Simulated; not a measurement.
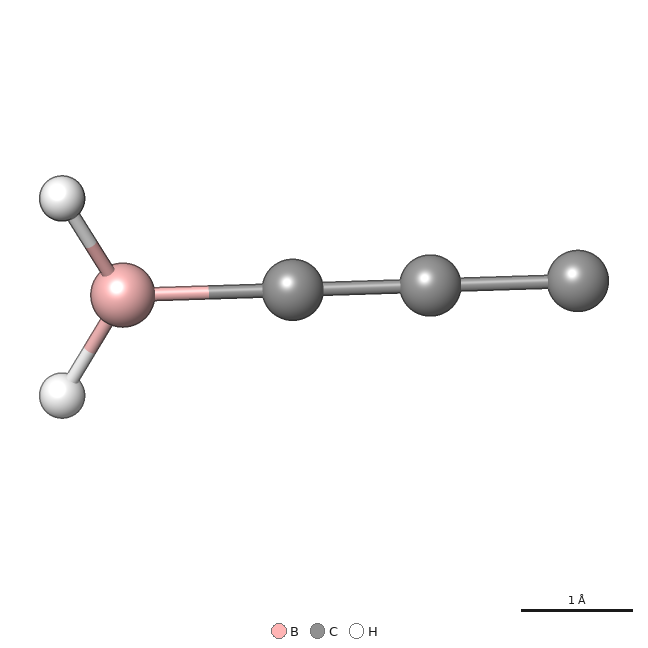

The picture shows a molecular structure as a ball-and-stick model. Every bond is drawn as one stick, whatever its order.

State: charge +1, singlet. The geometry was computed by an optimisation with PBE0-D4/def2-TZVP. No frequency run is at hand to confirm it as a minimum.

Description:

Formula C3H2B(+). All atoms lie on one plane. Coordination: 1 B trigonal planar; 2 C linear.

The PBE0-D4/def2-TZVP run behind this (6 atoms in its input) took 13 s on 2 threads of Arm Neoverse V1. The host was shared, so the time is rough. The program was a development build.
